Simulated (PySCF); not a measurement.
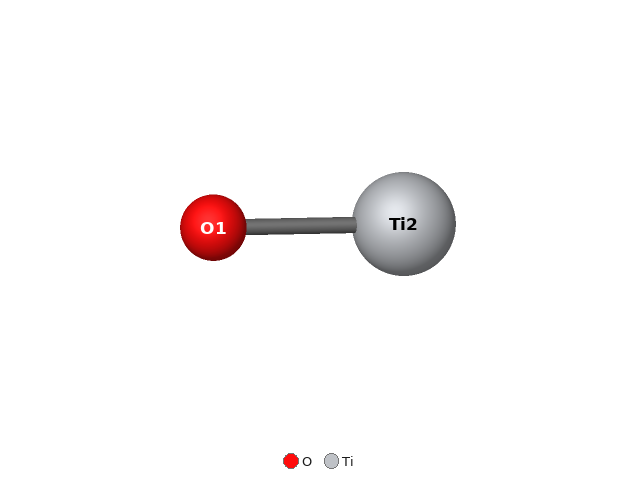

Charge 0, triplet. Computed geometry: PBE0-D3(BJ)/def2-SVP optimisation. No frequency run is at hand to confirm it as a minimum. Other spin states may lie lower. Properties computed with UKS PBE0, IGLO-III on O, def2-TZVP-core on Ti, non-relativistic (PySCF 2.14.0).

Give the isotropic hyperfine couplings (Fermi-contact term alone) of O1, Ti2.

```tsv
atom	isotope	a_iso (MHz)
O1	17O	−4.1
Ti2	47Ti	−235.9
```

The run warned: orbitally degenerate or nearly so: second-order g, spin-orbit hyperfine and D do not apply.

Time and hardware: the PySCF run behind this (2 atoms in its input) needed 26 s of wall time on one thread of Intel Xeon 6975P-C, with a peak memory of 0.51 GiB. The host was shared with other jobs.
